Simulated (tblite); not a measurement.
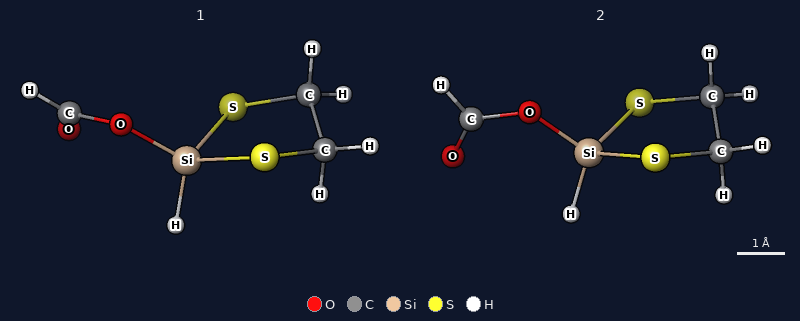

Two geometries of C3H6O2S2Si, drawn at one scale. One is the start of a relaxation, the other its converged end. A ball-and-stick model, seen from a free direction.

Theory: GFN2-xTB geometry optimisation, gas phase in tblite 0.8.0. 

Question: Which one is relaxed?

Answer: Structure 2 is the relaxed one. The atom that moves furthest after the best rigid fit is an O atom (0.85 Å). By element the largest moves are O 0.85 Å, H 0.41 Å, Si 0.32 Å, S 0.28 Å, C 0.15 Å. Near-neighbour distances that change, for instance: C–O 1.269 → 1.190 Å, O–Si 1.726 → 1.648 Å, C–O 1.368 → 1.316 Å, S–Si 2.174 → 2.126 Å. Bond angles that change, for instance: O–C–H 117.8° → 110.3°, S–Si–S 94.8° → 101.6°, O–Si–S 111.8° → 105.8°. Groups turn about O–Si by about 35°. Over 89 geometry steps the energy falls by 0.662 eV.

Run time: the GFN2-xTB geometry optimisation behind this (14 atoms in its input) took 2.2 s (wall time) on one thread of AMD EPYC, with a peak memory of 0.18 GiB. The host was shared with other jobs.
